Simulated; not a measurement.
A series of calculations on GeSiH$_{7}$

## 1. Relaxation

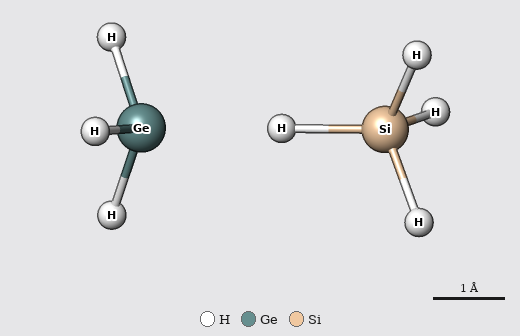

This is the input geometry for a relaxation of GeSiH$_{7}$ (multiplicity 2) (started from a transition state, displaced along its imaginary mode). Style: ball-and-stick. Shown face on.

These are results of an electronic-structure code, UKS PBE0-D4/def2-TZVP, not measurements.

Input
```yaml
crystal:
  periodic: [false, false, false]
  atoms:
    - {symbol: H, position_ang: [0.044112, -0.177858, 0.116606]}
    - {symbol: Ge, position_ang: [-0.283621, 1.464752, -0.988842]}
    - {symbol: Si, position_ang: [0.271855, -1.387278, 0.935442]}
    - {symbol: H, position_ang: [-0.795755, 1.035884, -2.379324]}
    - {symbol: H, position_ang: [-1.342456, 2.334323, -0.279905]}
    - {symbol: H, position_ang: [1.037349, 2.248891, -1.129625]}
    - {symbol: H, position_ang: [1.431606, -2.192134, 0.426224]}
    - {symbol: H, position_ang: [0.565760, -1.039144, 2.365282]}
    - {symbol: H, position_ang: [-0.928950, -2.287337, 0.934142]}
basis:
  gaussian: {orbitals: def2-TZVP}
magnetization: {spin_polarized: true, initial_magnetization: 1}
hamiltonian: {xc: pbe0, dispersion: d4}
relax: {f_tol: 0.005, max_steps: 200}
```

Launched with:
```bash
dft run in.yaml --threads 4 --pin off --events-out ev --progress --plain --max-ram 9574MiB
```

Predict the outcome.

Over 7 geometry steps the energy falls by 30.6 kJ/mol. The largest force component goes from 1.8 to 0.0013 eV/Å. The largest move after the best rigid fit is that of Ge2, 0.74 Å. By element the largest moves are Ge 0.74 Å, H 0.71 Å, Si 0.61 Å. Near-neighbour distances that change, for instance: Ge2–Si3 3.485 → 4.831 Å, H1–Ge2 2.007 → 3.345 Å, Si3–H7 1.501 → 1.485 Å, H1–Si3 1.478 → 1.486 Å. Bond angles that change, for instance: H1–Si3–H7 111.7° → 109.5°, H7–Si3–H8 107.2° → 109.5°. The run took 20 s on 4 threads of Intel Xeon Platinum 8259CL @ 2.50GHz, with other jobs on the host.

Step by step:

| step | E − E(0), kJ/mol | largest force component, eV/Å |
| --- | --- | --- |
| 0 | 0.00 | 1.7689 |
| 1 | -20.38 | 0.2881 |
| 2 | -26.79 | 0.3972 |
| 3 | -28.48 | 0.1928 |
| 4 | -30.32 | 0.0634 |
| 5 | -30.47 | 0.0466 |
| 6 | -30.54 | 0.0212 |
| 7 | -30.55 | 0.0013 |

Final geometry:

```xyz
9

H     0.1393   -0.6693    0.4484
Ge   -0.3995    2.0683   -1.3966
Si    0.3677   -1.8854    1.2719
H    -0.9096    1.6122   -2.7754
H    -1.4587    2.9119   -0.6648
H     0.9295    2.8344   -1.5226
H     1.5223   -2.6433    0.7266
H     0.6546   -1.4878    2.6735
H    -0.8456   -2.7409    1.2390
```

The end point in the same view:

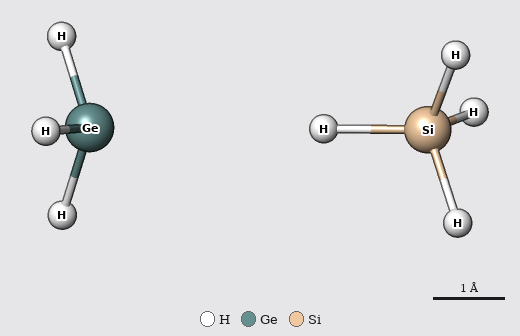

## 2. Relaxation

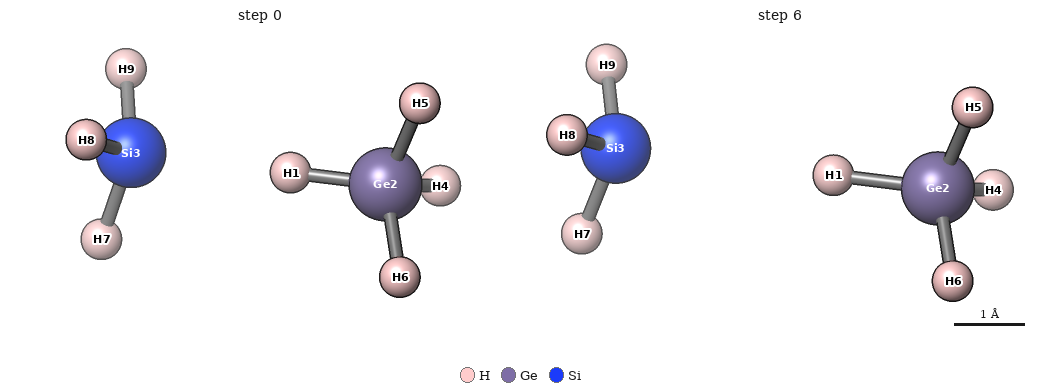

The structure of GeSiH$_{7}$ (multiplicity 2) (started from a transition state, displaced along its imaginary mode) before (left) and after (right) a relaxation, at one scale.

Style: ball-and-stick. Shown at a tilt.

The calculation used an electronic-structure code, UKS PBE0-D4/def2-TZVP.

Input file:
```yaml
crystal:
  periodic: [false, false, false]
  atoms:
    - {symbol: H, position_ang: [-0.060111, 0.313244, -0.211961]}
    - {symbol: Ge, position_ang: [-0.284924, 1.456309, -0.982183]}
    - {symbol: Si, position_ang: [0.315039, -1.606852, 1.083294]}
    - {symbol: H, position_ang: [-0.775888, 1.041236, -2.375128]}
    - {symbol: H, position_ang: [-1.346071, 2.329972, -0.300914]}
    - {symbol: H, position_ang: [1.025622, 2.243282, -1.110994]}
    - {symbol: H, position_ang: [1.463921, -2.292023, 0.453953]}
    - {symbol: H, position_ang: [0.605364, -1.107182, 2.443783]}
    - {symbol: H, position_ang: [-0.943053, -2.377886, 1.000149]}
basis:
  gaussian: {orbitals: def2-TZVP}
magnetization: {spin_polarized: true, initial_magnetization: 1}
hamiltonian: {xc: pbe0, dispersion: d4}
relax: {f_tol: 0.005, max_steps: 200}
```

Launched with:
```bash
dft run in.yaml --threads 4 --pin off --events-out ev --progress --plain --max-ram 9574MiB
```

> What changed between the two?

The energy falls by 8.26 kcal/mol in 6 geometry steps. The largest force component goes from 2.9 to 0.0037 eV/Å. The largest moves after the best rigid fit, 0.58 Å, are those of H7, H8 and H9. By element the largest moves are H 0.58 Å, Si 0.52 Å, Ge 0.48 Å. Near-neighbour distances that change, for instance: H1–Ge2 1.397 → 1.537 Å, Si3–H7 1.478 → 1.486 Å. Bond angles that change, for instance: H7–Si3–H8 113.3° → 111.2°.

Limits of the set-up: the start holds two separate molecules, 2.3 Å apart at their closest, whose relative position is a soft coordinate.

## 3. Reaction

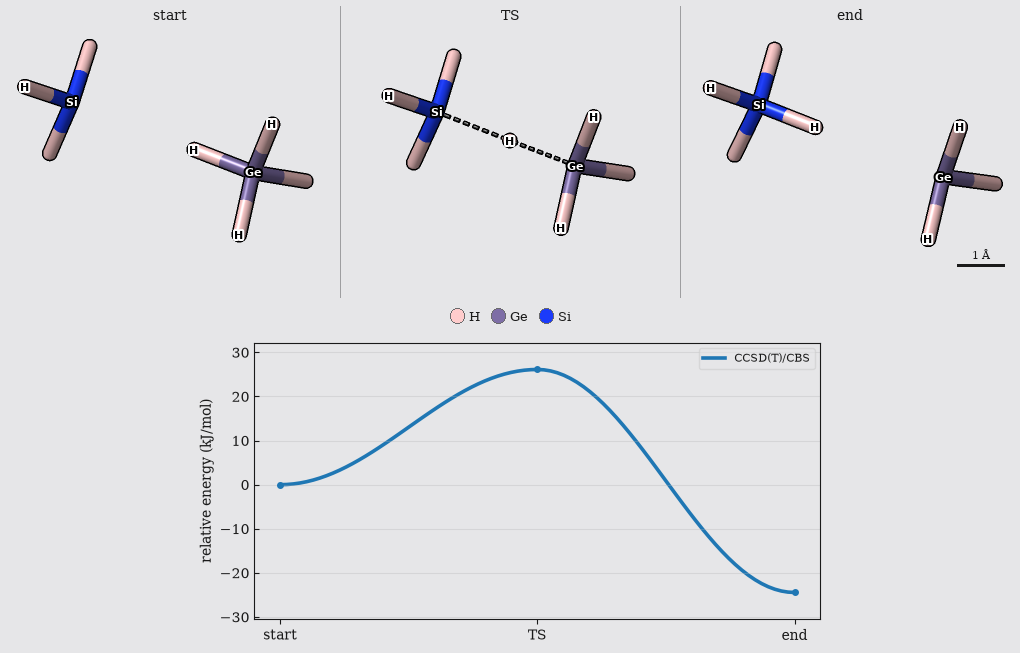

A reaction step of GeSiH₇ (multiplicity 2), with its energy diagram. Style: stick. Shown at a tilt. Dashed sticks mark bonds that form or break.

Stationary points at PBE0-D4/def2-TZVP, single-point energies with CCSD(T)/CBS (def2-TZVPP where no basis is named). The energies are electronic, without zero-point or thermal terms, and both ends are the relaxed geometries reached downhill from the saddle, with any fragments still in contact. CCSD(T)/CBS stands for a frozen-core estimate: MP2 correlation extrapolated from def2-TZVPP and def2-QZVPP, CCSD(T) minus MP2 from the smaller set.

**What happens, and what does it cost?**

Counted by bonded pieces, the start holds GeH₄ + SiH₃ and the end holds GeH₃ + SiH₄. From the start over the saddle to the end, a bond forms: H–Si (3.20 → 1.91 → 1.49 Å). A bond breaks: Ge–H (1.54 → 1.70 → 3.34 Å). The saddle has one imaginary mode, 498i cm⁻¹. The end the start keeps a soft imaginary mode of 55i cm⁻¹, so it isn't quite a minimum. The end the end keeps a soft imaginary mode of 55i cm⁻¹, so it isn't quite a minimum. With CCSD(T)/CBS the barrier is 26.1 kJ/mol from the start and 50.6 kJ/mol from the end, and the end lies 24.4 kJ/mol below the start.

## 4. Reaction

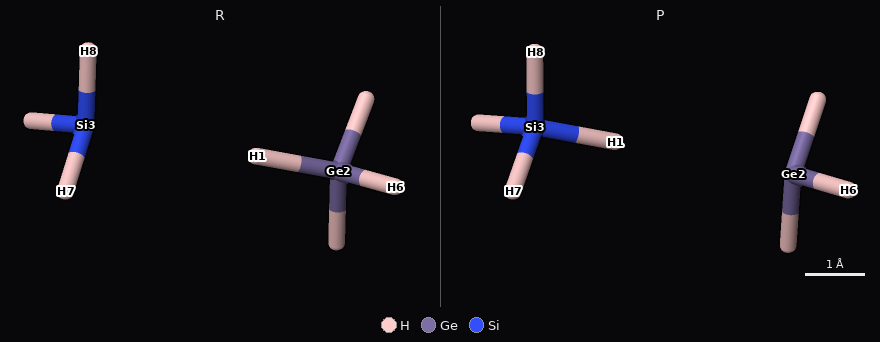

Reactant (R) and product (P) of one elementary step of GeSiH₇ (multiplicity 2). Style: stick. Shown at a tilt.

Stationary points at PBE0-D4/def2-TZVP, single-point energies with PBE0-D4, RPA@PBE, r2SCAN0-D4, B2PLYP, B97M-V, r2SCAN-D4 (def2-TZVPP where no basis is named). The energies are electronic, without zero-point or thermal terms, and both ends are the relaxed geometries reached downhill from the saddle, with any fragments still in contact.

R:
```xyz
9

H    -0.1168    0.5882   -0.3966
Ge   -0.3608    1.8463   -1.2453
Si    0.3993   -2.0313    1.3691
H    -0.8520    1.4364   -2.6403
H    -1.4221    2.7239   -0.5679
H     0.9476    2.6376   -1.3770
H     1.5495   -2.7665    0.7813
H     0.6971   -1.5868    2.7557
H    -0.8418   -2.8476    1.3211
```

P:
```xyz
9

H     0.1393   -0.6693    0.4484
Ge   -0.3995    2.0683   -1.3966
Si    0.3677   -1.8854    1.2719
H    -0.9095    1.6122   -2.7754
H    -1.4587    2.9119   -0.6648
H     0.9296    2.8344   -1.5226
H     1.5223   -2.6433    0.7266
H     0.6546   -1.4878    2.6736
H    -0.8456   -2.7409    1.2390
```

Q: Predict the saddle point between them and the barrier.

A: Counted by bonded pieces, R holds GeH₄ + SiH₃ and P holds GeH₃ + SiH₄. From R over the saddle to P, a bond forms: H1–Si3 (3.20 → 1.91 → 1.49 Å). A bond breaks: H1–Ge2 (1.54 → 1.70 → 3.34 Å). The saddle has one imaginary mode, 498i cm⁻¹. The end R keeps a soft imaginary mode of 55i cm⁻¹, so it isn't quite a minimum. The end P keeps a soft imaginary mode of 55i cm⁻¹, so it isn't quite a minimum. With PBE0-D4 the barrier is 2.4 kcal/mol from R and 7.7 kcal/mol from P, and P lies 5.3 kcal/mol below R.

```csv
level,barrier from R (kcal/mol),barrier from P (kcal/mol),P less R (kcal/mol)
PBE0-D4,2.4,7.7,−5.3
RPA@PBE,7.5,13.1,−5.6
r2SCAN0-D4,4.0,9.5,−5.5
B2PLYP,5.3,11.8,−6.5
B97M-V,2.1,6.2,−4.1
r2SCAN-D4,2.5,7.6,−5.0
```

Saddle geometry:

```xyz
9

H    -0.0080    0.0677   -0.0477
Ge   -0.2843    1.4605   -0.9855
Si    0.2934   -1.4971    1.0094
H    -0.7858    1.0386   -2.3772
H    -1.3443    2.3321   -0.2904
H     1.0315    2.2461   -1.1203
H     1.4478   -2.2421    0.4401
H     0.5856   -1.0732    2.4045
H    -0.9360   -2.3326    0.9671
```

The saddle point in the same view, with dashed sticks for the bonds that form or break:

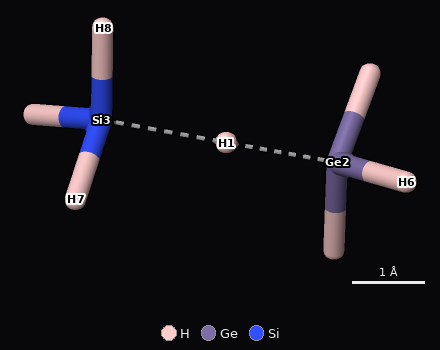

Limits of the set-up: the start holds two separate molecules, 3.2 Å apart at their closest, whose relative position is a soft coordinate.
